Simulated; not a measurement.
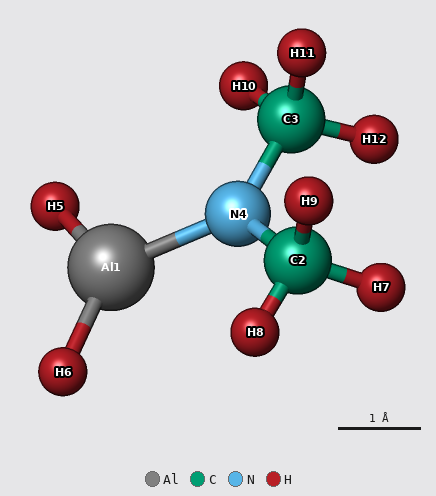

Figure 1. The input geometry of run A (ball-and-stick view, seen at a tilt; atoms are numbered from 1 in the order of the input). Sticks mark near contacts. Bond lengths as drawn: Al–H 1.59 Å, Al–N 1.79 Å, C–H 1.10 to 1.11 Å and C–N 1.44 Å.

# What a change does: single-point calculation on C$_{2}$H$_{8}$AlN

System: C$_{2}$H$_{8}$AlN.
Method of run A: RKS PBE0-D4/def2-TZVP.

The geometry comes from this level: PBE0-D4/def2-SVP. Text and figures count atoms from 1; the logs count them from 0 in places.

### Input file, run A
```yaml
crystal:
  periodic: [false, false, false]
  atoms:
    - {symbol: Al, position_ang: [0.932599, 1.612595, 0.003391]}
    - {symbol: C, position_ang: [-0.709990, -0.423981, 1.130458]}
    - {symbol: C, position_ang: [-0.013992, -0.822576, -1.134215]}
    - {symbol: N, position_ang: [0.038180, 0.067558, -0.000532]}
    - {symbol: H, position_ang: [1.710544, 2.007984, -1.322613]}
    - {symbol: H, position_ang: [0.895523, 2.472680, 1.337292]}
    - {symbol: H, position_ang: [-1.782389, -0.561889, 0.887416]}
    - {symbol: H, position_ang: [-0.648889, 0.276281, 1.978043]}
    - {symbol: H, position_ang: [-0.332521, -1.405584, 1.479939]}
    - {symbol: H, position_ang: [0.564134, -0.418423, -1.979759]}
    - {symbol: H, position_ang: [0.399632, -1.822217, -0.893816]}
    - {symbol: H, position_ang: [-1.052820, -0.982426, -1.485594]}
basis:
  gaussian: {orbitals: def2-TZVP, initial_orbitals: start.molden}
hamiltonian: {xc: pbe0, dispersion: d4}
scf: {omitted_lower_state_checks: [starts]}
output: {orbitals: {seedname: orbitals}}
```

Command:
```bash
dft run in.yaml --threads 2 --pin off --events-out ev --progress --plain --max-ram 4352MiB
```

Hardware: 2 threads of Intel Xeon, 54 GiB of memory available, shared host.

### Output (run A)
```
Functional definition: PBE0
  parameter a = 0.25
  parameter kappa = 0.804
  parameter beta = 0.06672455060314922
  exchange = (1 - a)*pbe_x(kappa = kappa, mu = beta*pi^2/3) + a*exact_x
  correlation = pbe_c(beta = beta)
these checks for a lower state are left out or cut short: starts
1146 factors; their error is unknown
mean field evaluation 1: about -10283.2818 eV, gradient 1.1e2 eV
mean field evaluation 2: about -10285.4725 eV, gradient 2.3e0 eV
mean field evaluation 4: about -10285.4908 eV, gradient 3.9e-1 eV
mean field evaluation 8: about -10285.4910 eV, gradient 2.0e-5 eV
mean field -10285.49101941 eV, -377.9848232070 hartree, gradient 2.0e-5 eV, S^2 0.000000; 0 other end points of the search recorded, 0 dependent functions left out
reference -10285.49105702 eV, -377.9848245892 hartree; 20, 20 occupied and 158, 158 virtual orbitals, 1146 factors
Total energy: -10285.67324326 eV, -377.9915198102 hartree
Checks for a lower state left out: starts
```

The input of run B differs as follows (lines with − go, lines with + come):
```diff
-hamiltonian: {xc: pbe0, dispersion: d4}
+hamiltonian: {xc: hf}
```

What does this change do to the results?

The total energies belong to different models, so their difference says nothing on which is more stable or more accurate. The HOMO goes from −6.45 to −9.46 eV. The LUMO goes from −0.79 to 1.78 eV.

### Output (run B)
```
Functional definition: HF
  exchange = exact_x
  correlation = 0
these checks for a lower state are left out or cut short: starts
1317 factors; their error is unknown
mean field evaluation 1: about -10253.0753 eV, gradient 2.6e1 eV
mean field evaluation 2: about -10253.7279 eV, gradient 7.3e-1 eV
mean field evaluation 4: about -10253.8366 eV, gradient 4.7e-1 eV
mean field -10253.83686719 eV, -376.8215545689 hartree, gradient 2.4e-5 eV, S^2 0.000000; 0 other end points of the search recorded, 0 dependent functions left out
reference -10253.83686719 eV, -376.8215545689 hartree; 20, 20 occupied and 158, 158 virtual orbitals, 1317 factors
Total energy: -10253.83686719 eV, -376.8215545689 hartree
Checks for a lower state left out: starts
```

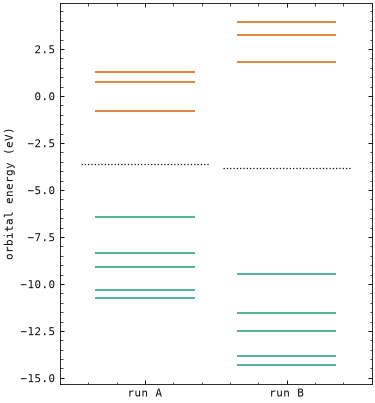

Figure 2. The five highest filled and three lowest empty orbital energies of the two runs; the dotted lines part filled from empty levels. The HOMO–LUMO gap is 5.66 eV in run A and 11.25 eV in run B.

### The two runs side by side

| quantity | run A | run B |
| --- | --- | --- |
| outcome | converged | converged |
| total energy (hartree) | −377.991520 | −376.821555 |
| HOMO (eV) | −6.45 | −9.46 |
| LUMO (eV) | −0.79 | 1.78 |
| basis functions | 178 | 178 |
| wall time (shared host) | 2.3 s | 1.1 s |
